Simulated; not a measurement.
# Calibrating PBE-D4/def2-TZVPP on molecular compounds of W

The vertical ionisation energy (cation less neutral) in eV of 7 molecular compounds of W: x at PBE-D4/def2-TZVPP, y at CCSD(T)/def2-TZVPP. Shapes, held fixed at every level: PBE0-D4/def2-TZVP. Flexible molecules stand in one conformer, not always the lowest. Programs: an electronic-structure code.

| molecule | x (eV) | y (eV) |
| --- | --- | --- |
| CH6O4SW (SMILES C[O][W]([OH])([OH])([OH])=[S]) | 9.02 | 9.44 |
| W(OH)4S | 9.33 | 9.75 |
| CH4ClFO2SW (SMILES C[O][W]([OH])([F])(=[S])[Cl]) | 9.57 | 10.03 |
| W(OH)4Cl2 | 9.86 | 10.48 |
| W(OH)3Cl2F | 10.05 | 10.79 |
| W(OH)5F | 10.31 | ? |
| W(OH)3ClF2 | 10.64 | 11.08 |

Task: Fit y = c + s·x to the known rows and predict y for W(OH)5F.

Result: 
1. Means of the 6 rows: x = 9.7450, y = 10.262.
2. Σ(Δx)² = 1.6358, Σ(Δx·Δy) = 1.7673, so the slope is 1.7673/1.6358 = 1.0804.
3. Intercept: 10.262 − (1.0804) × 9.7450 = -0.266. The largest residual of the fit is 0.20.
4. W(OH)5F: -0.266 + 1.0804 × 10.31 = 10.87 eV.

CCSD(T)/def2-TZVPP gives 11.34 eV, so the prediction is off by -0.47 eV, more than the largest residual. Uncorrected, PBE-D4/def2-TZVPP misses W(OH)5F by -1.03 eV, and the other rows by 0.52 on average. The line removes about 55 % of this miss. Left out in turn, the other rows are missed by 0.17 eV on average, so the withheld one doesn't follow the line. Cations run unrestricted. For atoms past krypton def2 sets carry core potentials with scalar relativity. Outer-core shells of W are correlated, in sets that cover them unevenly.

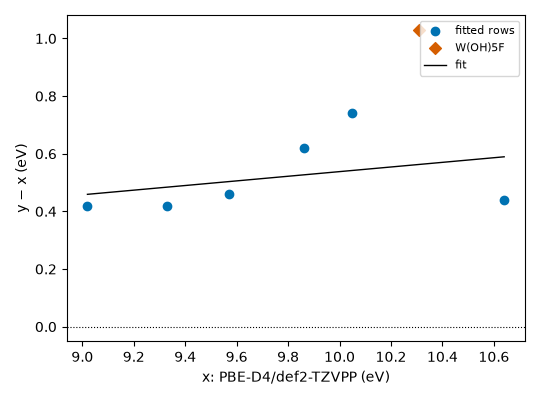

The correction y − x against x, with the fitted line and the withheld molecule.

Wall time of the runs with 10 to 13 atoms in the input: PBE-D4/def2-TZVPP single point (7 runs), 3.2 to 25 s each on 2 to 3 threads, plus one NVIDIA H100 GPU for 5 of the runs; CCSD(T)/def2-TZVPP single point (7 runs), 10 to 28 s each on one NVIDIA H100 GPU, with 2 to 3 threads. They ran on 2 to 3 threads of AMD EPYC 7R13 (where recorded), plus one NVIDIA H100 GPU for 12 of the runs. This isn't a like-for-like benchmark. Some hosts and some GPUs were shared, so the times are rough. The program was a development build.
